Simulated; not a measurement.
# Geometry relaxation of Mg$_{2}$Si$_{30}$C$_{32}$ (part 1 of 2)

- system: Mg$_{2}$Si$_{30}$C$_{32}$ (defect cell, 64 atoms in the cell)
- method: DFT, PBEsol, PAW, plane waves

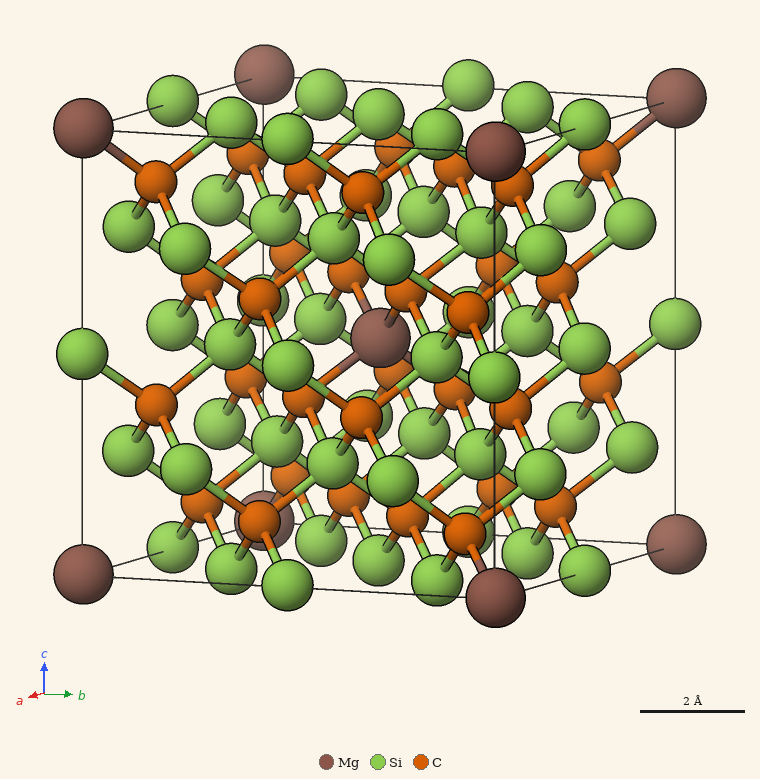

*The input geometry (ball-and-stick view of the cell of the calculation, seen slightly off an axis). An atom can appear more than once, as a periodic image.*

Near neighbours in the periodic cell (some may lie outside the picture): Mg has 4 C at 1.85 to 1.96 Å; Si has 4 C at 1.83 to 1.97 Å; C has 1 Mg at 1.85 to 1.96 Å and 3 Si at 1.83 to 1.92 Å; C has 4 Si at 1.84 to 1.97 Å.

## Input
```yaml
crystal:
  lattice:
    - [8.713706, 0.000000, 0.000000]
    - [0.000000, 8.713706, 0.000000]
    - [0.000000, 0.000000, 8.713706]
  atoms:
    - { symbol: Mg, position: [0.998729, 0.002142, 0.002734] }
    - { symbol: Mg, position: [0.500479, 0.504143, 0.499251] }
    - { symbol: Si, position: [0.000131, 0.999578, 0.496687] }
    - { symbol: Si, position: [0.999953, 0.497646, 0.004755] }
    - { symbol: Si, position: [0.001315, 0.499457, 0.497009] }
    - { symbol: Si, position: [0.496968, 0.998529, 0.003174] }
    - { symbol: Si, position: [0.498053, 0.998386, 0.501206] }
    - { symbol: Si, position: [0.498215, 0.498385, 0.000041] }
    - { symbol: Si, position: [0.253807, 0.252111, 0.001688] }
    - { symbol: Si, position: [0.249573, 0.247735, 0.498179] }
    - { symbol: Si, position: [0.252712, 0.752160, 0.999789] }
    - { symbol: Si, position: [0.255577, 0.753252, 0.498531] }
    - { symbol: Si, position: [0.749733, 0.251451, 0.998268] }
    - { symbol: Si, position: [0.748848, 0.247974, 0.501014] }
    - { symbol: Si, position: [0.753737, 0.752681, 0.999301] }
    - { symbol: Si, position: [0.750797, 0.749911, 0.498807] }
    - { symbol: Si, position: [0.250622, 0.004885, 0.250169] }
    - { symbol: Si, position: [0.250021, 0.999837, 0.751120] }
    - { symbol: Si, position: [0.252123, 0.501397, 0.255330] }
    - { symbol: Si, position: [0.253912, 0.500433, 0.752000] }
    - { symbol: Si, position: [0.751586, 0.002246, 0.249996] }
    - { symbol: Si, position: [0.747245, 0.001699, 0.751735] }
    - { symbol: Si, position: [0.751429, 0.497907, 0.247881] }
    - { symbol: Si, position: [0.751141, 0.500865, 0.752467] }
    - { symbol: Si, position: [0.995841, 0.249706, 0.251035] }
    - { symbol: Si, position: [0.001936, 0.249797, 0.745775] }
    - { symbol: Si, position: [0.997435, 0.751849, 0.251131] }
    - { symbol: Si, position: [0.003699, 0.745549, 0.747721] }
    - { symbol: Si, position: [0.500566, 0.253201, 0.254001] }
    - { symbol: Si, position: [0.498960, 0.247898, 0.748549] }
    - { symbol: Si, position: [0.502854, 0.747122, 0.251668] }
    - { symbol: Si, position: [0.500121, 0.748828, 0.748095] }
    - { symbol: C, position: [0.123354, 0.123629, 0.124905] }
    - { symbol: C, position: [0.123750, 0.120601, 0.625085] }
    - { symbol: C, position: [0.126182, 0.624580, 0.123545] }
    - { symbol: C, position: [0.127596, 0.623214, 0.623222] }
    - { symbol: C, position: [0.623925, 0.125153, 0.126900] }
    - { symbol: C, position: [0.624679, 0.126011, 0.625444] }
    - { symbol: C, position: [0.624163, 0.624068, 0.121580] }
    - { symbol: C, position: [0.626481, 0.620908, 0.625749] }
    - { symbol: C, position: [0.377341, 0.372489, 0.124693] }
    - { symbol: C, position: [0.375212, 0.372224, 0.625582] }
    - { symbol: C, position: [0.378797, 0.875317, 0.126767] }
    - { symbol: C, position: [0.373229, 0.877059, 0.628667] }
    - { symbol: C, position: [0.873363, 0.373931, 0.125924] }
    - { symbol: C, position: [0.873228, 0.375285, 0.624671] }
    - { symbol: C, position: [0.875062, 0.873655, 0.124531] }
    - { symbol: C, position: [0.872559, 0.879610, 0.620727] }
    - { symbol: C, position: [0.373517, 0.122196, 0.376458] }
    - { symbol: C, position: [0.370767, 0.125619, 0.877091] }
    - { symbol: C, position: [0.372846, 0.628956, 0.376588] }
    - { symbol: C, position: [0.373172, 0.628098, 0.875372] }
    - { symbol: C, position: [0.877234, 0.125797, 0.374446] }
    - { symbol: C, position: [0.877874, 0.124768, 0.874506] }
    - { symbol: C, position: [0.878785, 0.624193, 0.372446] }
    - { symbol: C, position: [0.873281, 0.624785, 0.876077] }
    - { symbol: C, position: [0.127851, 0.375955, 0.375278] }
    - { symbol: C, position: [0.124404, 0.375925, 0.874644] }
    - { symbol: C, position: [0.125674, 0.873282, 0.374804] }
    - { symbol: C, position: [0.125098, 0.870443, 0.872156] }
    - { symbol: C, position: [0.626735, 0.372860, 0.376086] }
    - { symbol: C, position: [0.624703, 0.375018, 0.876000] }
    - { symbol: C, position: [0.624515, 0.874359, 0.375611] }
    - { symbol: C, position: [0.620173, 0.876881, 0.875111] }
  symmetry: { detect: false }
kpoints:
  mp_grid: { grid: [1, 1, 1], shift: [0.25, 0.25, 0.25] }
hamiltonian:
  xc: pbesol
scf:
  occupations: { method: fermi_dirac, width: 0.01 }
relax:
  f_tol: 0.03
  max_steps: 80
  escape_saddle: false
  adjacent_minimum: "off"
output:
  forces: true
  eigenvalues: true
  populations: true
```

Machine: 1 × NVIDIA H100 80GB HBM3, 4 threads of AMD EPYC, 45 GiB of memory available, shared host.

Launched with:
```bash
dft run in.yaml --threads 4 --pin off --max-ram 42750MiB --runs-dir r --events-out ev --progress --plain --backend cuda --devices 0, --max-vram 37GiB
```

## What the program printed
```
Pseudopotentials: kind: paw
Functional definition: PBEsol
  exchange = pbesol_x
  correlation = pbesol_c
Crystal: 64 atoms, lattice volume = 661.620 Å³
Basis set: ecut = 420 eV, 13037 PW (Γ), exchange–correlation on 120×120×120 points (8 copies of the dense FFT grid, shifted against one another)
Bands: 198, of which v1, the nominal top of the filled ones, is band 134 counted from 1 (133 counted from 0)
Symmetry: 1 space group operations
k-points: 1
Non-local potential: Mg, projectors of the file, l = 0: 3, l = 1: 2, l = 2: 1
Non-local potential: Si, projectors of the file, l = 0: 2, l = 1: 2, l = 2: 2
Non-local potential: C, projectors of the file, l = 0: 2, l = 1: 2, l = 2: 1
PAW form: soft (Blöchl's): semilocal exchange-correlation on the pseudo side does not see the compensation charge
PAW frozen core: Mg, regenerated for the run's functional, and the local potential with it (the file was generated under x = pbe(κ = 0.804, μ = 0.2195149727645171), c = pbe(β = 0.06672455060314922))
PAW frozen core: Si, regenerated for the run's functional, and the local potential with it (the file was generated under x = pbe(κ = 0.804, μ = 0.2195149727645171), c = pbe(β = 0.06672455060314922))
PAW frozen core: C, regenerated for the run's functional, and the local potential with it (the file was generated under x = pbe(κ = 0.804, μ = 0.2195149727645171), c = pbe(β = 0.06672455060314922))
PAW one-centre angular grid: Mg, 110 points (default); XC on 64 Gauss nodes
PAW one-centre angular grid: Si, 110 points (default); XC on 64 Gauss nodes
PAW one-centre angular grid: C, 110 points (default); XC on 64 Gauss nodes
Initial density: superposition of atomic densities (neutral atoms: chi_scale 0, normalization atom), corrected by the library's trained network
Initial wavefunctions: pseudopotential atomic-orbital guess
Functional: x = pbesol(κ = 0.804, μ = 0.12345679012345678), c = pbesol(β = 0.046)
SCF iter   1: F=—  HF=-30367.691248 eV  |F-HF|=—  |Δ(HF+E_count)|=         —  Δρ=1.79e-2  dr2=4.57e0  ethr=1.77e-3  ⟨swp⟩=6.0  Hψ=882  notcnv=0  defer=26
preconditioner: auto → Resta (q_TF=auto, 2.347 Å⁻¹)  ε∞=4.9  [insulator: Δε(μ)=0.318 eV  Ē_g=11.640 eV  σ=0.010 eV  W_gap=1.00  n_scr=146 (ndim 8)  ℏωp=22.9 eV  f_vac=0.000  D(μ)=0.00/eV (n_scr^D=0)  ε∞_Penn≈4.9]
SCF iter   2: F=—  HF=-30366.908444 eV  |F-HF|=—  |Δ(HF+E_count)|=   7.83e-1  Δρ=6.54e-3  dr2=6.24e-1  ethr=1.71e-3  ⟨swp⟩=2.0  Hψ=233  notcnv=0  defer=44
SCF iter   3: F=—  HF=-30366.763888 eV  |F-HF|=—  |Δ(HF+E_count)|=   1.45e-1  Δρ=2.26e-3  dr2=6.59e-2  ethr=2.33e-4  ⟨swp⟩=3.0  Hψ=262  notcnv=0  defer=56
SCF iter   4: F=—  HF=-30366.756671 eV  |F-HF|=—  |Δ(HF+E_count)|=   7.22e-3  Δρ=8.71e-4  dr2=5.58e-3  ethr=2.46e-5  ⟨swp⟩=2.0  Hψ=236  notcnv=0  defer=56
SCF iter   5: F=—  HF=-30366.755048 eV  |F-HF|=—  |Δ(HF+E_count)|=   1.62e-3  Δρ=2.56e-4  dr2=5.69e-4  ethr=2.08e-6  ⟨swp⟩=3.0  Hψ=276  notcnv=0  defer=56
SCF iter   6: F=—  HF=-30366.755005 eV  |F-HF|=—  |Δ(HF+E_count)|=   4.29e-5  Δρ=5.98e-5  dr2=2.85e-5  ethr=2.12e-7  ⟨swp⟩=2.0  Hψ=144  notcnv=0  defer=56
SCF iter   7: F=-30366.755009 eV  HF=-30366.755010 eV  |F-HF|=9.79e-7  |Δ(HF+E_count)|=   4.22e-6  Δρ=1.40e-5  dr2=1.79e-6  ethr=8.40e-9  ⟨swp⟩=14.0  Hψ=1238  notcnv=0
SCF 1 converged in 7 iterations: F = -30366.755009 eV  dr2 = 1.79e-6
  greatest PAW one-centre occupation: 1.001 electrons in one spin orbital (limit 2), on the Mg atom at site 0 (counted from 0), in its partial waves of l = 1
relax step   1: F+E_penalty+E_count = -30366.75500857 eV  Δ(F+E_penalty+E_count) = +0.000e0 eV  max|allowed force component| = 3.247e0 eV/Å  Δτ_max = 0.0000 Å  (7 SCF iters, dr2 threshold 2.25e-5 eV, accepted)
Initial density: handed on by an earlier stage of this run
Initial wavefunctions: those handed on with the density
iter 1 solved again at ethr=3.94e-4 eV; its pass at ethr=3.10e-3 eV (dr2=1.06e0 eV) is discarded
SCF iter   1: F=—  HF=-30369.894284 eV  |F-HF|=—  |Δ(HF+E_count)|=         —  Δρ=1.06e-2  dr2=1.03e0  ethr=3.94e-4  ⟨swp⟩=1.0  Hψ=647  notcnv=0  defer=51
preconditioner: auto → Resta (q_TF=auto, 2.347 Å⁻¹)  ε∞=4.8  [insulator: Δε(μ)=0.270 eV  Ē_g=11.744 eV  σ=0.010 eV  W_gap=1.00  n_scr=146 (ndim 8)  ℏωp=22.9 eV  f_vac=0.000  D(μ)=0.00/eV (n_scr^D=0)  ε∞_Penn≈4.8]
SCF iter   2: F=—  HF=-30369.628634 eV  |F-HF|=—  |Δ(HF+E_count)|=   2.66e-1  Δρ=4.61e-3  dr2=1.83e-1  ethr=3.86e-4  ⟨swp⟩=2.0  Hψ=187  notcnv=0  defer=51
SCF iter   3: F=—  HF=-30369.568278 eV  |F-HF|=—  |Δ(HF+E_count)|=   6.04e-2  Δρ=8.18e-4  dr2=7.72e-3  ethr=6.84e-5  ⟨swp⟩=2.0  Hψ=245  notcnv=0  defer=56
SCF iter   4: F=—  HF=-30369.568711 eV  |F-HF|=—  |Δ(HF+E_count)|=   4.33e-4  Δρ=3.65e-4  dr2=1.22e-3  ethr=2.88e-6  ⟨swp⟩=2.0  Hψ=200  notcnv=0  defer=56
SCF iter   5: F=—  HF=-30369.568600 eV  |F-HF|=—  |Δ(HF+E_count)|=   1.11e-4  Δρ=1.16e-4  dr2=2.16e-4  ethr=4.57e-7  ⟨swp⟩=2.0  Hψ=171  notcnv=0  defer=56
SCF iter   6: F=-30369.568567 eV  HF=-30369.568590 eV  |F-HF|=2.26e-5  |Δ(HF+E_count)|=   9.89e-6  Δρ=3.86e-5  dr2=2.63e-5  ethr=3.73e-8  ⟨swp⟩=12.0  Hψ=1031  notcnv=0
SCF 2 converged in 6 iterations: F = -30369.568567 eV  dr2 = 2.63e-5
  greatest PAW one-centre occupation: 1.000 electrons in one spin orbital (limit 2), on the Mg atom at site 0 (counted from 0), in its partial waves of l = 1
relax step   2: F+E_penalty+E_count = -30369.56856722 eV  Δ(F+E_penalty+E_count) = -2.814e0 eV  max|allowed force component| = 1.648e0 eV/Å  Δτ_max = 0.1085 Å  (6 SCF iters, dr2 threshold 1.00e-4 eV, accepted)
iter 1 solved again at ethr=9.57e-4 eV; its pass at ethr=3.10e-3 eV (dr2=2.57e0 eV) is discarded
SCF iter   1: F=—  HF=-30370.902725 eV  |F-HF|=—  |Δ(HF+E_count)|=         —  Δρ=1.57e-2  dr2=2.45e0  ethr=9.57e-4  ⟨swp⟩=1.0  Hψ=681  notcnv=0  defer=47
preconditioner: auto → Resta (q_TF=auto, 2.347 Å⁻¹)  ε∞=4.8  [insulator: Δε(μ)=0.139 eV  Ē_g=11.774 eV  σ=0.010 eV  W_gap=1.00  n_scr=146 (ndim 8)  ℏωp=22.9 eV  f_vac=0.000  D(μ)=0.38/eV (n_scr^D=0)  ε∞_Penn≈4.8]
relax step   3: F+E_penalty+E_count = -30370.27145372 eV  Δ(F+E_penalty+E_count) = -7.029e-1 eV  max|allowed force component| = 7.970e-1 eV/Å  Δτ_max = 0.2000 Å  (6 SCF iters, dr2 threshold 1.00e-4 eV, accepted)
preconditioner: auto → Resta (q_TF=auto, 2.347 Å⁻¹)  ε∞=4.8  [insulator: Δε(μ)=0.211 eV  Ē_g=11.764 eV  σ=0.010 eV  W_gap=1.00  n_scr=146 (ndim 8)  ℏωp=22.9 eV  f_vac=0.000  D(μ)=0.01/eV (n_scr^D=0)  ε∞_Penn≈4.8]
SCF 4 converged in 6 iterations: F = -30370.479281 eV  dr2 = 2.54e-5
  greatest PAW one-centre occupation: 1.000 electrons in one spin orbital (limit 2), on the Mg atom at site 1 (counted from 0), in its partial waves of l = 1
relax step   4: F+E_penalty+E_count = -30370.47928139 eV  Δ(F+E_penalty+E_count) = -2.078e-1 eV  max|allowed force component| = 6.282e-1 eV/Å  Δτ_max = 0.1216 Å  (6 SCF iters, dr2 threshold 1.00e-4 eV, accepted)
SCF iter   1: F=—  HF=-30370.614876 eV  |F-HF|=—  |Δ(HF+E_count)|=         —  Δρ=3.14e-3  dr2=6.92e-2  ethr=2.73e-4  ⟨swp⟩=3.0  Hψ=360  notcnv=0  defer=56
preconditioner: auto → Resta (q_TF=auto, 2.347 Å⁻¹)  ε∞=4.8  [insulator: Δε(μ)=0.255 eV  Ē_g=11.766 eV  σ=0.010 eV  W_gap=1.00  n_scr=146 (ndim 8)  ℏωp=22.9 eV  f_vac=0.000  D(μ)=0.00/eV (n_scr^D=0)  ε∞_Penn≈4.8]
SCF iter   2: F=—  HF=-30370.596608 eV  |F-HF|=—  |Δ(HF+E_count)|=   1.83e-2  Δρ=1.43e-3  dr2=1.39e-2  ethr=2.58e-5  ⟨swp⟩=2.0  Hψ=238  notcnv=0  defer=56
SCF iter   3: F=—  HF=-30370.592150 eV  |F-HF|=—  |Δ(HF+E_count)|=   4.46e-3  Δρ=2.33e-4  dr2=2.83e-4  ethr=5.19e-6  ⟨swp⟩=2.0  Hψ=258  notcnv=0  defer=56
iter 4 did not close the SCF: its close was put off for the readings that it lacked (scf_convergence_deferred on its scf_iter line)
SCF iter   4: F=-30370.592081 eV  HF=-30370.592114 eV  |F-HF|=3.37e-5  |Δ(HF+E_count)|=   3.56e-5  Δρ=6.29e-5  dr2=4.66e-5  ethr=1.05e-7  ⟨swp⟩=2.0  Hψ=260  notcnv=0  defer=56
iter 5 did not close the SCF: its close was put off for the readings that it lacked (scf_convergence_deferred on its scf_iter line)
SCF iter   5: F=-30370.592094 eV  HF=-30370.592114 eV  |F-HF|=2.04e-5  |Δ(HF+E_count)|=   3.63e-7  Δρ=3.86e-5  dr2=2.37e-5  ethr=1.74e-8  ⟨swp⟩=2.0  Hψ=144  notcnv=0  defer=56
SCF iter   6: F=-30370.592113 eV  HF=-30370.592113 eV  |F-HF|=4.90e-7  |Δ(HF+E_count)|=   9.27e-7  Δρ=7.67e-6  dr2=7.36e-7  ethr=8.84e-9  ⟨swp⟩=11.0  Hψ=959  notcnv=0
SCF 5 converged in 6 iterations: F = -30370.592113 eV  dr2 = 7.36e-7
relax step   5: F+E_penalty+E_count = -30370.59211268 eV  Δ(F+E_penalty+E_count) = -1.128e-1 eV  max|allowed force component| = 6.541e-2 eV/Å  Δτ_max = 0.0506 Å  (6 SCF iters, dr2 threshold 9.23e-5 eV, accepted)
SCF iter   1: F=—  HF=-30370.594015 eV  |F-HF|=—  |Δ(HF+E_count)|=         —  Δρ=3.61e-4  dr2=1.42e-3  ethr=2.44e-6  ⟨swp⟩=2.0  Hψ=352  notcnv=0  defer=56
preconditioner: auto → Resta (q_TF=auto, 2.347 Å⁻¹)  ε∞=4.8  [insulator: Δε(μ)=0.262 eV  Ē_g=11.763 eV  σ=0.010 eV  W_gap=1.00  n_scr=146 (ndim 8)  ℏωp=22.9 eV  f_vac=0.000  D(μ)=0.00/eV (n_scr^D=0)  ε∞_Penn≈4.8]
SCF iter   2: F=—  HF=-30370.593762 eV  |F-HF|=—  |Δ(HF+E_count)|=   2.53e-4  Δρ=1.53e-4  dr2=2.08e-4  ethr=5.31e-7  ⟨swp⟩=2.0  Hψ=230  notcnv=0  defer=56
SCF iter   3: F=—  HF=-30370.593687 eV  |F-HF|=—  |Δ(HF+E_count)|=   7.51e-5  Δρ=3.31e-5  dr2=1.33e-5  ethr=7.78e-8  ⟨swp⟩=2.0  Hψ=250  notcnv=0  defer=56
SCF iter   4: F=—  HF=-30370.593108 eV  |F-HF|=—  |Δ(HF+E_count)|=   5.78e-4  Δρ=1.10e-5  dr2=8.18e-7  ethr=4.97e-9  ⟨swp⟩=3.0  Hψ=270  notcnv=0  defer=56
SCF iter   5: F=—  HF=-30370.593108 eV  |F-HF|=—  |Δ(HF+E_count)|=   8.38e-8  Δρ=6.20e-6  dr2=7.05e-7  ethr=3.05e-10  ⟨swp⟩=3.0  Hψ=274  notcnv=0  defer=56
SCF iter   6: F=-30370.593108 eV  HF=-30370.593108 eV  |F-HF|=9.57e-9  |Δ(HF+E_count)|=   2.95e-8  Δρ=1.16e-6  dr2=1.37e-8  ethr=3.73e-11  ⟨swp⟩=8.0  Hψ=822  notcnv=0
SCF 6 converged in 6 iterations: F = -30370.593108 eV  dr2 = 1.37e-8
relax step   6: F+E_penalty+E_count = -30370.59310805 eV  Δ(F+E_penalty+E_count) = -9.954e-4 eV  max|allowed force component| = 1.134e-2 eV/Å  Δτ_max = 0.0065 Å  (6 SCF iters, accepted)
```

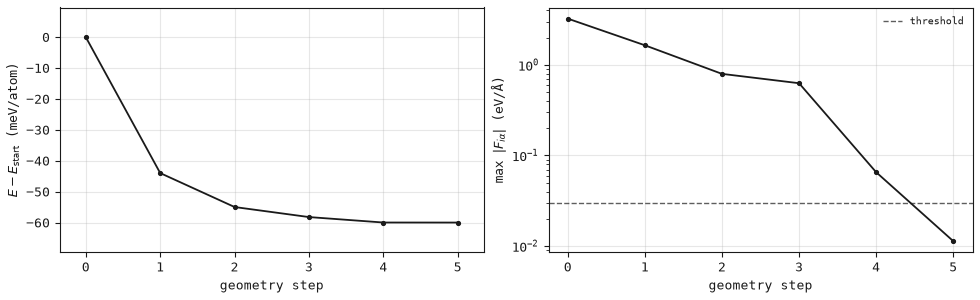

*Progress of the relaxation, step by step (the first geometry is step 0 here and step 1 in the log).*

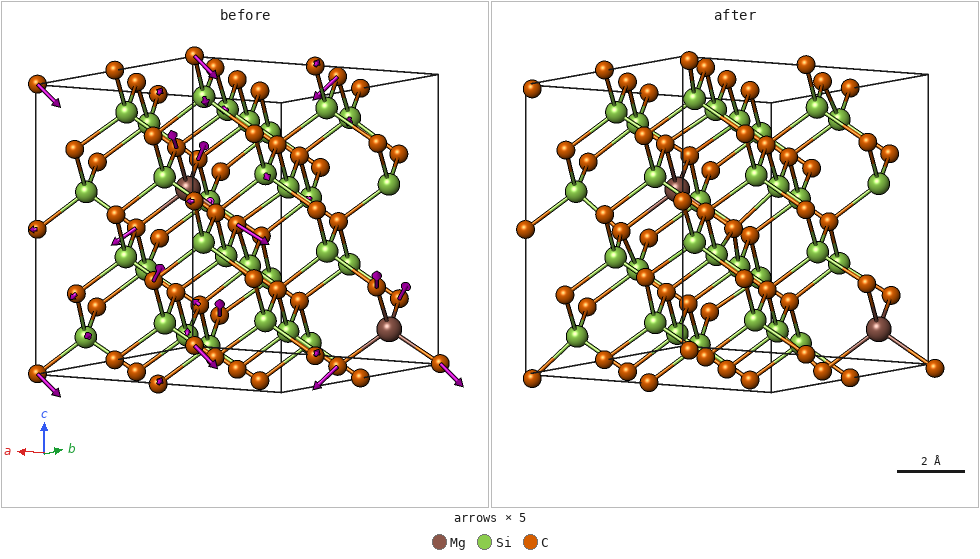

*Before (left) and after (right) the relaxation, at one scale (ball-and-stick view of the cell of the calculation (origin shifted), seen at an oblique angle). The pink arrows give the displacements, magnified 5 times.*

C54 moves most: 0.23 Å. Largest moves by element: C 0.23 Å, Si 0.07 Å, Mg 0.04 Å. The cell stays as it was. Distances before and after: Mg1–C54 1.871 → 2.108 Å, Mg1–C47 1.882 → 2.109 Å, Mg2–C51 1.887 → 2.109 Å, Mg2–C61 1.916 → 2.108 Å. Among the angles that change: C47–Si27–C55 111.1° → 102.8°, Si13–C54–Si22 107.2° → 115.4°, Mg2–C61–Si14 110.4° → 102.9°. After 5 geometry steps the energy has fallen by 60.0 meV per atom. The largest force component goes from 3.2 to 0.011 eV/Å. (Atoms are counted from 1 in the order of the input.)

Time and hardware: the PBEsol relaxation behind this (64 atoms in its input) needed 5.2 s of wall time on one NVIDIA H100 GPU, with 4 threads of AMD EPYC 7R13. The machine was shared with other jobs. The program was a development build.
